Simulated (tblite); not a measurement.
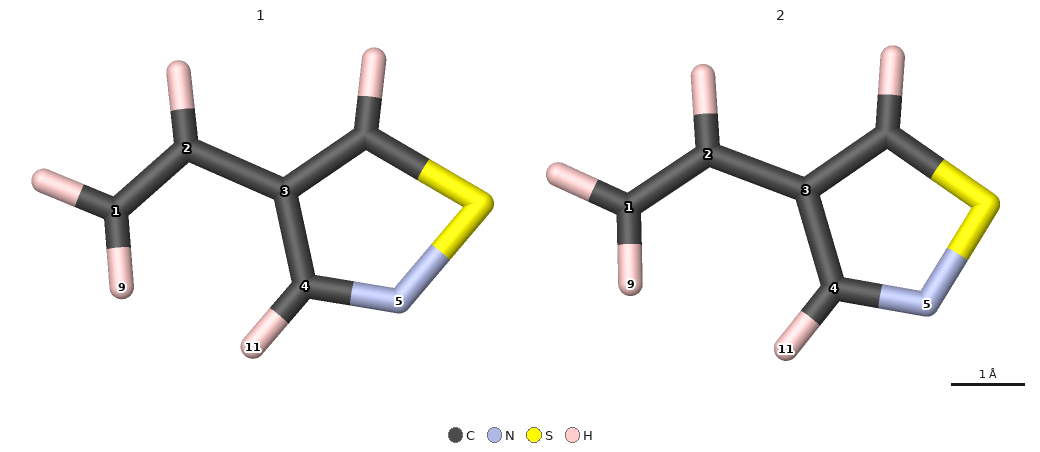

Two geometries of C5H5NS, drawn at one scale. One is the start of a relaxation, the other its converged end. Style: stick. Shown face on.

The calculation used GFN2-xTB geometry optimisation, gas phase (tblite). 

### Which one is relaxed?

Structure 2 is the relaxed one. The largest move after the best rigid fit is that of the S atom, 0.19 Å. Largest moves by element: S 0.19 Å, H 0.19 Å, C 0.13 Å, N 0.11 Å. Among the contacts that change: C–S 1.873 → 1.708 Å, N–S 1.779 → 1.633 Å, C–C 1.352 → 1.421 Å, C–H 1.114 → 1.076 Å. Bond angles that change, for instance: N–S–C 80.4° → 93.8°, C–C–C 114.4° → 125.3°, C–N–S 120.5° → 111.2°. Over 29 geometry steps the energy falls by 123.2 kJ/mol.
